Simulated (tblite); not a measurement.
**C$_{5}$H$_{13}$AsOSi: geometry relaxation**

System: C$_{5}$H$_{13}$AsOSi.
Method: GFN2-xTB geometry optimisation, gas phase (tblite 0.8.0).

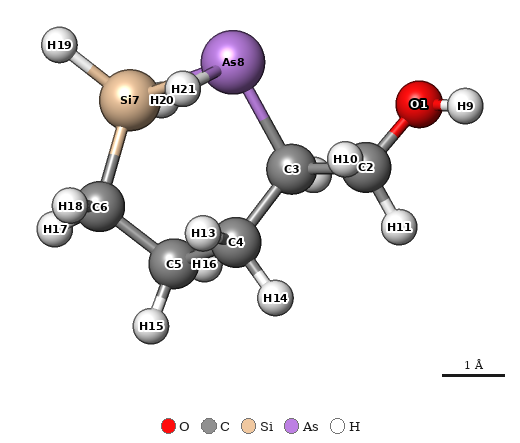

*The input geometry (ball-and-stick view, seen at a tilt; atoms are numbered from 1 in the order of the input).*

**Input file**
```
{"job": {"xc": "GFN2-xTB", "basis": "xTB", "kind": "relax"}, "charge": 0, "multiplicity": 1}
O      3.070900     0.978800    -0.862500
C      2.442600     0.164400     0.082500
C      0.950100     0.073800    -0.178000
C      0.270400    -0.904800     0.792600
C     -1.131800    -1.371200     0.361600
C     -2.227700    -0.331100     0.616300
Si    -1.986400     1.184700    -0.450600
As     0.176600     1.915800    -0.059400
H      4.029600     1.008000    -0.619500
H      2.615700     0.569800     1.117000
H      2.892400    -0.859600     0.034700
H      0.800700    -0.293400    -1.220400
H      0.226300    -0.479600     1.834600
H      0.903200    -1.829100     0.863100
H     -1.396700    -2.274900     0.931900
H     -1.125800    -1.656500    -0.707800
H     -3.214300    -0.766300     0.389000
H     -2.215600    -0.034300     1.687900
H     -2.955100     2.225800    -0.065100
H     -2.136000     0.821000    -1.857200
H      0.002100     1.875300     1.494800
```

The first line tells a small driver script what to run in tblite; the rest is the geometry in Å.

Launch command:
```bash
OMP_NUM_THREADS=1 python <driver script> task.json out
```

**Log**
```
step      E/eV     max force
  0    -693.49710    1.151
  1    -693.57773    0.536
  2    -693.60913    0.433
  3    -693.63631    0.319
  4    -693.64853    0.253
  5    -693.65760    0.240
  6    -693.66510    0.217
  7    -693.67114    0.170
  8    -693.67547    0.142
  9    -693.67879    0.132
 10    -693.68140    0.102
 11    -693.68347    0.098
 12    -693.68506    0.085
 13    -693.68641    0.079
 14    -693.68781    0.099
 15    -693.68945    0.098
 16    -693.69124    0.106
 17    -693.69288    0.083
 18    -693.69419    0.071
 19    -693.69527    0.071
 20    -693.69626    0.082
 21    -693.69720    0.067
 22    -693.69800    0.076
 23    -693.69858    0.068
 24    -693.69899    0.046
 25    -693.69927    0.031
 26    -693.69927    0.031
 27    -693.69940    0.029
 28    -693.69970    0.026
 29    -693.69981    0.031
 30    -693.70018    0.044
 31    -693.70046    0.040
 32    -693.70082    0.044
 33    -693.70117    0.047
 34    -693.70159    0.048
 35    -693.70202    0.062
 36    -693.70241    0.057
 37    -693.70271    0.037
 38    -693.70294    0.040
 39    -693.70314    0.033
 40    -693.70332    0.037
 41    -693.70352    0.038
 42    -693.70373    0.035
 43    -693.70392    0.036
 44    -693.70409    0.031
 45    -693.70426    0.033
 46    -693.70443    0.031
 47    -693.70461    0.043
 48    -693.70477    0.044
 49    -693.70490    0.035
 50    -693.70502    0.032
 51    -693.70513    0.028
 52    -693.70523    0.027
 53    -693.70532    0.027
 54    -693.70539    0.020
 55    -693.70544    0.016
 56    -693.70548    0.018
 57    -693.70552    0.020
 58    -693.70555    0.017
 59    -693.70557    0.011
 60    -693.70558    0.007
 61    -693.70559    0.010
 62    -693.70560    0.011
 63    -693.70561    0.009
 64    -693.70562    0.007
 65    -693.70562    0.005
 66    -693.70562    0.006
 67    -693.70563    0.005
 68    -693.70563    0.003
```

**Trajectory as extended XYZ (Å, eV, eV/Å), 12 frames, from step=0 to step=68**
```
21
Properties=species:S:1:pos:R:3:forces:R:3 step=0 energy=-693.49710
O     3.0709    0.9788   -0.8625    0.9290   0.2760   0.1390
C     2.4426    0.1644    0.0825    0.2710  -0.7040   0.7770
C     0.9501    0.0738   -0.1780   -0.4950  -0.0700  -0.0980
C     0.2704   -0.9048    0.7926    0.2910  -0.6110   0.3580
C    -1.1318   -1.3712    0.3616   -0.1340  -0.0170   0.0910
C    -2.2277   -0.3311    0.6163   -0.3120  -0.4030   0.4490
Si   -1.9864    1.1847   -0.4506    0.3120   0.8040  -0.0410
As    0.1766    1.9158   -0.0594    0.3650   0.2450   0.2450
H     4.0296    1.0080   -0.6195   -1.0630   0.1230  -0.4240
H     2.6157    0.5698    1.1170   -0.1410  -0.2780  -0.4760
H     2.8924   -0.8596    0.0347   -0.1660   0.3160   0.1420
H     0.8007   -0.2934   -1.2204    0.1340   0.2090   0.5040
H     0.2263   -0.4796    1.8346    0.0210  -0.2300  -0.8630
H     0.9032   -1.8291    0.8631   -0.3070   0.5970  -0.0330
H    -1.3967   -2.2749    0.9319    0.1910   0.1030  -0.0980
H    -1.1258   -1.6565   -0.7078    0.0580   0.1600   0.4020
H    -3.2143   -0.7663    0.3890    0.3290  -0.0510   0.3030
H    -2.2156   -0.0343    1.6879   -0.0880  -0.2980  -0.5510
H    -2.9551    2.2258   -0.0651   -0.0830  -0.0990  -0.0980
H    -2.1360    0.8210   -1.8572   -0.1400  -0.0470  -0.2170
H     0.0021    1.8753    1.4948    0.0280  -0.0260  -0.5090
21
Properties=species:S:1:pos:R:3:forces:R:3 step=6 energy=-693.66510
O     3.0414    0.9838   -0.8436   -0.0310   0.0200   0.0020
C     2.4390    0.1341    0.1073    0.1040  -0.0660   0.1580
C     0.9401    0.0753   -0.1572   -0.0110  -0.0360  -0.0570
C     0.2658   -0.9219    0.7833    0.0870  -0.0280   0.1650
C    -1.1370   -1.3725    0.3745    0.0460  -0.0130  -0.0430
C    -2.2259   -0.3283    0.6099   -0.0240  -0.1010   0.1460
Si   -1.9467    1.2310   -0.4533   -0.0040   0.0240   0.0460
As    0.2421    1.9465   -0.0563   -0.0250  -0.0230  -0.1110
H     3.9867    1.0332   -0.6528   -0.1920   0.0590  -0.0810
H     2.6073    0.5382    1.1182    0.0120  -0.1020   0.0840
H     2.8903   -0.8718    0.0553   -0.0420   0.0260   0.0010
H     0.8113   -0.2712   -1.1870    0.0030   0.0220  -0.1070
H     0.2248   -0.4884    1.7879   -0.0180   0.0040   0.0910
H     0.9017   -1.8157    0.8561   -0.0470   0.0540  -0.0620
H    -1.3776   -2.2836    0.9360   -0.0010   0.0750  -0.0080
H    -1.1208   -1.6413   -0.6825   -0.0230  -0.0610  -0.1060
H    -3.1983   -0.7895    0.4191    0.0620   0.0630  -0.0800
H    -2.2288   -0.0620    1.6706    0.0260   0.0440  -0.0120
H    -2.9771    2.2206   -0.0804    0.0480  -0.0620  -0.0610
H    -2.1529    0.8283   -1.8600   -0.0030   0.0570   0.0250
H     0.0057    1.8721    1.4406    0.0340   0.0450   0.0090
21
Properties=species:S:1:pos:R:3:forces:R:3 step=12 energy=-693.68506
O     2.9976    0.9881   -0.8293   -0.0080   0.0690  -0.0020
C     2.4367    0.1210    0.1287    0.0100   0.0120  -0.0230
C     0.9405    0.0669   -0.1509   -0.0030   0.0480   0.0020
C     0.2660   -0.9225    0.7913    0.0130  -0.0210  -0.0050
C    -1.1301   -1.3728    0.3709   -0.0450  -0.0250   0.0140
C    -2.2157   -0.3312    0.6170   -0.0280   0.0450  -0.0230
Si   -1.9351    1.2293   -0.4421   -0.0200   0.0080  -0.0690
As    0.2512    1.9422   -0.0782    0.0210   0.0090  -0.0380
H     3.9454    1.0641   -0.6830   -0.0220   0.0190   0.0110
H     2.6114    0.5001    1.1484   -0.0040  -0.0080   0.0080
H     2.8889   -0.8804    0.0591    0.0170  -0.0250  -0.0480
H     0.8222   -0.2647   -1.1907    0.0150  -0.0580   0.0470
H     0.2218   -0.4938    1.7996   -0.0040  -0.0130   0.0080
H     0.9010   -1.8123    0.8476    0.0270  -0.0690   0.0370
H    -1.3728   -2.2766    0.9357   -0.0270  -0.0740   0.0330
H    -1.1210   -1.6479   -0.6875    0.0180   0.0120  -0.0060
H    -3.1854   -0.7816    0.4034   -0.0160   0.0130  -0.0020
H    -2.2228   -0.0614    1.6759    0.0100  -0.0270  -0.0010
H    -2.9752    2.2093   -0.0984   -0.0080   0.0250   0.0250
H    -2.1571    0.8485   -1.8515    0.0170   0.0010  -0.0020
H     0.0237    1.8926    1.4196    0.0380   0.0590   0.0350
21
Properties=species:S:1:pos:R:3:forces:R:3 step=18 energy=-693.69419
O     2.9669    1.0226   -0.8119   -0.0020   0.0030   0.0350
C     2.4367    0.1192    0.1317   -0.0440   0.0030  -0.0210
C     0.9392    0.0559   -0.1388   -0.0150  -0.0190   0.0060
C     0.2656   -0.9390    0.8025   -0.0320   0.0250  -0.0110
C    -1.1345   -1.3846    0.3755    0.0060   0.0320  -0.0120
C    -2.2137   -0.3298    0.6125    0.0180   0.0110  -0.0340
Si   -1.9352    1.2342   -0.4498    0.0330  -0.0480   0.0320
As    0.2564    1.9400   -0.0981    0.0370  -0.0520   0.0300
H     3.9176    1.0973   -0.6938    0.0340   0.0180   0.0240
H     2.6162    0.4708    1.1599    0.0230   0.0040  -0.0080
H     2.8942   -0.8776    0.0268    0.0440   0.0330  -0.0430
H     0.8332   -0.2931   -1.1736   -0.0530  -0.0020  -0.0020
H     0.2189   -0.5099    1.8096   -0.0100  -0.0100   0.0320
H     0.9025   -1.8302    0.8610   -0.0240   0.0000   0.0120
H    -1.3868   -2.2910    0.9387   -0.0070   0.0400  -0.0390
H    -1.1155   -1.6508   -0.6855   -0.0020  -0.0340   0.0200
H    -3.1895   -0.7646    0.3915    0.0160  -0.0310   0.0340
H    -2.2162   -0.0682    1.6736   -0.0340   0.0200  -0.0200
H    -2.9733    2.2153   -0.0961    0.0070  -0.0040   0.0030
H    -2.1511    0.8574   -1.8630    0.0040   0.0070   0.0340
H     0.0596    1.9432    1.4128    0.0030   0.0050  -0.0710
21
Properties=species:S:1:pos:R:3:forces:R:3 step=24 energy=-693.69899
O     2.9551    1.0503   -0.7953    0.0040   0.0030   0.0060
C     2.4367    0.1181    0.1279    0.0140  -0.0080  -0.0070
C     0.9374    0.0455   -0.1325    0.0190  -0.0260  -0.0020
C     0.2609   -0.9446    0.8121    0.0020  -0.0020   0.0070
C    -1.1375   -1.3851    0.3751    0.0140  -0.0130   0.0100
C    -2.2146   -0.3286    0.6066   -0.0010  -0.0310   0.0180
Si   -1.9267    1.2341   -0.4478    0.0040   0.0030   0.0200
As    0.2683    1.9296   -0.1123   -0.0170   0.0410  -0.0130
H     3.9078    1.1199   -0.6868    0.0060   0.0160   0.0170
H     2.6230    0.4526    1.1612   -0.0070  -0.0360  -0.0080
H     2.9120   -0.8662   -0.0072    0.0040   0.0020  -0.0070
H     0.8183   -0.3108   -1.1636   -0.0040   0.0030  -0.0080
H     0.2117   -0.5214    1.8224   -0.0140   0.0190  -0.0120
H     0.8927   -1.8396    0.8731   -0.0060   0.0120  -0.0020
H    -1.3992   -2.2900    0.9337    0.0010   0.0070   0.0220
H    -1.1120   -1.6614   -0.6833   -0.0040   0.0260   0.0020
H    -3.1890   -0.7685    0.3934   -0.0150  -0.0060  -0.0240
H    -2.2227   -0.0636    1.6663    0.0030   0.0120   0.0130
H    -2.9648    2.2139   -0.0929    0.0060   0.0100   0.0090
H    -2.1457    0.8631   -1.8585   -0.0050  -0.0100  -0.0290
H     0.0795    1.9698    1.3941   -0.0040  -0.0220  -0.0110
21
Properties=species:S:1:pos:R:3:forces:R:3 step=30 energy=-693.70018
O     2.9570    1.0525   -0.7918    0.0110   0.0170   0.0030
C     2.4377    0.1152    0.1254    0.0080  -0.0020  -0.0060
C     0.9381    0.0444   -0.1355    0.0080   0.0050  -0.0050
C     0.2611   -0.9428    0.8128   -0.0040   0.0120  -0.0110
C    -1.1367   -1.3860    0.3783   -0.0130   0.0150  -0.0040
C    -2.2154   -0.3318    0.6091   -0.0090   0.0320  -0.0090
Si   -1.9280    1.2312   -0.4472    0.0060   0.0190  -0.0150
As    0.2674    1.9329   -0.1149   -0.0090  -0.0340  -0.0270
H     3.9094    1.1271   -0.6804   -0.0120   0.0050   0.0220
H     2.6223    0.4413    1.1612   -0.0020  -0.0130   0.0020
H     2.9149   -0.8673   -0.0138   -0.0040  -0.0130  -0.0200
H     0.8174   -0.3117   -1.1668   -0.0040   0.0010   0.0080
H     0.2082   -0.5147    1.8210    0.0110   0.0060  -0.0120
H     0.8928   -1.8377    0.8749    0.0000   0.0170   0.0170
H    -1.3977   -2.2897    0.9392    0.0110  -0.0040  -0.0050
H    -1.1135   -1.6559   -0.6815    0.0020  -0.0190   0.0070
H    -3.1899   -0.7697    0.3891    0.0060  -0.0120   0.0110
H    -2.2244   -0.0631    1.6680   -0.0160  -0.0070   0.0050
H    -2.9622    2.2166   -0.0896    0.0190  -0.0180  -0.0020
H    -2.1466    0.8613   -1.8616   -0.0030   0.0010   0.0270
H     0.0791    1.9646    1.3895   -0.0040  -0.0080   0.0140
21
Properties=species:S:1:pos:R:3:forces:R:3 step=37 energy=-693.70271
O     2.9653    1.0641   -0.7758    0.0010   0.0130   0.0040
C     2.4407    0.1047    0.1149    0.0010   0.0030  -0.0050
C     0.9417    0.0421   -0.1492   -0.0120   0.0260  -0.0110
C     0.2610   -0.9294    0.8098    0.0130  -0.0070   0.0100
C    -1.1364   -1.3792    0.3838   -0.0030  -0.0200   0.0010
C    -2.2208   -0.3305    0.6124   -0.0060  -0.0060  -0.0060
Si   -1.9272    1.2278   -0.4482   -0.0210   0.0020  -0.0100
As    0.2673    1.9255   -0.1250    0.0230   0.0290  -0.0060
H     3.9139    1.1505   -0.6436   -0.0020  -0.0030   0.0180
H     2.6211    0.4022    1.1598    0.0060  -0.0040  -0.0010
H     2.9138   -0.8764   -0.0481    0.0070   0.0010  -0.0200
H     0.8167   -0.3163   -1.1784   -0.0030  -0.0190  -0.0040
H     0.2092   -0.4840    1.8100   -0.0060   0.0120   0.0110
H     0.8942   -1.8202    0.8907    0.0030  -0.0340   0.0040
H    -1.3861   -2.2826    0.9488   -0.0220  -0.0170   0.0240
H    -1.1186   -1.6576   -0.6735    0.0130  -0.0030  -0.0150
H    -3.1901   -0.7761    0.3862   -0.0090   0.0000  -0.0050
H    -2.2424   -0.0655    1.6724    0.0160   0.0060  -0.0110
H    -2.9499    2.2197   -0.0814   -0.0050   0.0020  -0.0070
H    -2.1566    0.8544   -1.8594   -0.0080   0.0030   0.0190
H     0.0743    1.9437    1.3795    0.0130   0.0170   0.0090
21
Properties=species:S:1:pos:R:3:forces:R:3 step=43 energy=-693.70392
O     2.9699    1.0766   -0.7642   -0.0080  -0.0040   0.0140
C     2.4413    0.1009    0.1068   -0.0060  -0.0060   0.0040
C     0.9414    0.0411   -0.1561   -0.0090  -0.0060   0.0070
C     0.2613   -0.9263    0.8106   -0.0050   0.0000   0.0050
C    -1.1367   -1.3821    0.3872    0.0080   0.0090   0.0000
C    -2.2229   -0.3323    0.6094    0.0120  -0.0070   0.0080
Si   -1.9274    1.2291   -0.4476   -0.0100  -0.0170   0.0040
As    0.2698    1.9283   -0.1315    0.0000  -0.0250   0.0160
H     3.9162    1.1613   -0.6164    0.0050   0.0120  -0.0050
H     2.6229    0.3798    1.1566   -0.0030  -0.0130   0.0000
H     2.9143   -0.8771   -0.0756    0.0030   0.0080  -0.0070
H     0.8136   -0.3245   -1.1826   -0.0080   0.0090  -0.0020
H     0.2087   -0.4685    1.8056   -0.0080  -0.0170   0.0090
H     0.8935   -1.8182    0.9007   -0.0010   0.0110  -0.0040
H    -1.3887   -2.2825    0.9586    0.0060   0.0180  -0.0130
H    -1.1145   -1.6638   -0.6697   -0.0050  -0.0150   0.0110
H    -3.1925   -0.7791    0.3839    0.0150   0.0150  -0.0080
H    -2.2446   -0.0644    1.6684    0.0060  -0.0020   0.0010
H    -2.9480    2.2225   -0.0809   -0.0090   0.0050   0.0020
H    -2.1668    0.8517   -1.8540   -0.0010   0.0050  -0.0210
H     0.0803    1.9442    1.3761    0.0180   0.0210  -0.0230
21
Properties=species:S:1:pos:R:3:forces:R:3 step=49 energy=-693.70490
O     2.9705    1.0894   -0.7483   -0.0130   0.0070   0.0050
C     2.4408    0.0955    0.1012    0.0030  -0.0010   0.0030
C     0.9398    0.0387   -0.1589    0.0090  -0.0110   0.0090
C     0.2609   -0.9244    0.8134   -0.0040  -0.0080  -0.0060
C    -1.1352   -1.3834    0.3899   -0.0020  -0.0040   0.0010
C    -2.2206   -0.3328    0.6083    0.0000   0.0010  -0.0060
Si   -1.9315    1.2280   -0.4492    0.0320   0.0140   0.0030
As    0.2699    1.9240   -0.1394   -0.0070   0.0270  -0.0190
H     3.9162    1.1755   -0.5948   -0.0110   0.0030  -0.0050
H     2.6226    0.3522    1.1564   -0.0010  -0.0140   0.0040
H     2.9163   -0.8768   -0.1035   -0.0080  -0.0050   0.0040
H     0.8059   -0.3277   -1.1848    0.0010  -0.0010   0.0120
H     0.2038   -0.4639    1.8073    0.0080  -0.0090  -0.0120
H     0.8944   -1.8146    0.9080    0.0050   0.0030   0.0000
H    -1.3889   -2.2794    0.9663    0.0080  -0.0030   0.0060
H    -1.1124   -1.6754   -0.6641   -0.0050   0.0100   0.0010
H    -3.1897   -0.7771    0.3786   -0.0060  -0.0090   0.0140
H    -2.2422   -0.0646    1.6672   -0.0090  -0.0020  -0.0030
H    -2.9495    2.2243   -0.0801   -0.0020  -0.0090   0.0020
H    -2.1756    0.8531   -1.8562    0.0030   0.0050  -0.0070
H     0.0956    1.9563    1.3682   -0.0010   0.0040  -0.0080
21
Properties=species:S:1:pos:R:3:forces:R:3 step=55 energy=-693.70544
O     2.9659    1.0986   -0.7359    0.0010   0.0040   0.0030
C     2.4400    0.0916    0.1002    0.0000   0.0020   0.0030
C     0.9389    0.0380   -0.1589    0.0020   0.0000  -0.0050
C     0.2609   -0.9247    0.8137    0.0020   0.0050   0.0040
C    -1.1350   -1.3849    0.3919   -0.0010  -0.0020   0.0010
C    -2.2197   -0.3331    0.6069   -0.0050   0.0010   0.0040
Si   -1.9282    1.2286   -0.4503   -0.0050  -0.0040   0.0000
As    0.2724    1.9270   -0.1485    0.0010  -0.0110  -0.0120
H     3.9119    1.1852   -0.5853   -0.0030  -0.0040   0.0000
H     2.6229    0.3315    1.1589    0.0020   0.0010   0.0050
H     2.9151   -0.8778   -0.1185   -0.0030   0.0020  -0.0050
H     0.8025   -0.3302   -1.1834    0.0060  -0.0020  -0.0070
H     0.2035   -0.4643    1.8068    0.0030   0.0080   0.0100
H     0.8969   -1.8129    0.9106   -0.0040  -0.0030  -0.0120
H    -1.3866   -2.2787    0.9724   -0.0050  -0.0070   0.0000
H    -1.1138   -1.6791   -0.6612    0.0010   0.0000  -0.0040
H    -3.1891   -0.7779    0.3796   -0.0030  -0.0030  -0.0060
H    -2.2437   -0.0646    1.6656    0.0030   0.0090   0.0060
H    -2.9497    2.2208   -0.0789    0.0050  -0.0060   0.0030
H    -2.1778    0.8575   -1.8583    0.0100   0.0030   0.0060
H     0.1037    1.9664    1.3581   -0.0070   0.0070   0.0060
21
Properties=species:S:1:pos:R:3:forces:R:3 step=61 energy=-693.70559
O     2.9643    1.1023   -0.7313    0.0030   0.0010   0.0030
C     2.4397    0.0912    0.1006   -0.0020   0.0000  -0.0010
C     0.9388    0.0372   -0.1594   -0.0030   0.0070  -0.0020
C     0.2605   -0.9245    0.8142    0.0020   0.0000  -0.0030
C    -1.1355   -1.3853    0.3933    0.0000   0.0020   0.0000
C    -2.2203   -0.3336    0.6078    0.0000   0.0020   0.0000
Si   -1.9274    1.2274   -0.4498   -0.0090  -0.0010  -0.0040
As    0.2725    1.9260   -0.1525    0.0020   0.0000   0.0030
H     3.9107    1.1864   -0.5835    0.0030  -0.0020   0.0000
H     2.6233    0.3263    1.1604   -0.0020   0.0000  -0.0020
H     2.9142   -0.8772   -0.1234    0.0050   0.0020  -0.0010
H     0.8039   -0.3319   -1.1841    0.0010  -0.0020   0.0020
H     0.2051   -0.4635    1.8076    0.0020  -0.0030  -0.0030
H     0.8961   -1.8132    0.9082   -0.0010  -0.0040   0.0030
H    -1.3872   -2.2798    0.9732   -0.0010   0.0010   0.0000
H    -1.1140   -1.6794   -0.6601   -0.0010   0.0010   0.0010
H    -3.1896   -0.7785    0.3792    0.0000   0.0020   0.0040
H    -2.2439   -0.0627    1.6660   -0.0030  -0.0040   0.0000
H    -2.9489    2.2186   -0.0772    0.0010   0.0000   0.0030
H    -2.1750    0.8593   -1.8585    0.0040  -0.0030   0.0010
H     0.1039    1.9718    1.3549   -0.0010   0.0020  -0.0040
21
Properties=species:S:1:pos:R:3:forces:R:3 step=68 energy=-693.70563
O     2.9650    1.1048   -0.7284    0.0000   0.0020   0.0020
C     2.4397    0.0914    0.1004    0.0010  -0.0010   0.0000
C     0.9389    0.0371   -0.1601    0.0000   0.0000   0.0000
C     0.2608   -0.9247    0.8136   -0.0010  -0.0010   0.0000
C    -1.1358   -1.3850    0.3936   -0.0010   0.0010   0.0000
C    -2.2208   -0.3333    0.6082   -0.0010   0.0000   0.0010
Si   -1.9284    1.2272   -0.4501    0.0020  -0.0010   0.0020
As    0.2722    1.9257   -0.1543   -0.0020   0.0020   0.0020
H     3.9120    1.1857   -0.5822    0.0010  -0.0010   0.0000
H     2.6227    0.3238    1.1608   -0.0010   0.0010   0.0010
H     2.9154   -0.8759   -0.1258    0.0020  -0.0020   0.0000
H     0.8042   -0.3327   -1.1845    0.0000   0.0000   0.0000
H     0.2064   -0.4639    1.8071    0.0000   0.0000  -0.0010
H     0.8955   -1.8142    0.9079    0.0010   0.0010  -0.0020
H    -1.3876   -2.2793    0.9738    0.0010   0.0010  -0.0010
H    -1.1148   -1.6791   -0.6597   -0.0010   0.0000   0.0000
H    -3.1902   -0.7784    0.3804    0.0010   0.0000  -0.0010
H    -2.2450   -0.0630    1.6666    0.0020   0.0010   0.0010
H    -2.9491    2.2185   -0.0754    0.0000   0.0000  -0.0020
H    -2.1734    0.8582   -1.8590   -0.0030  -0.0010   0.0010
H     0.1034    1.9742    1.3529    0.0010  -0.0010  -0.0030
```

**Summary**

```json
{"quantity": "outcome", "value": "converged"}
{"quantity": "total energy", "value": "−693.7056 eV"}
{"quantity": "hardware", "value": "1 CPU thread, shared host"}
{"quantity": "wall time", "value": "0.62 s"}
{"quantity": "peak memory", "value": "0.77 GiB"}
```

Hardware: one thread of Arm Neoverse V1. The machine was shared with other jobs.
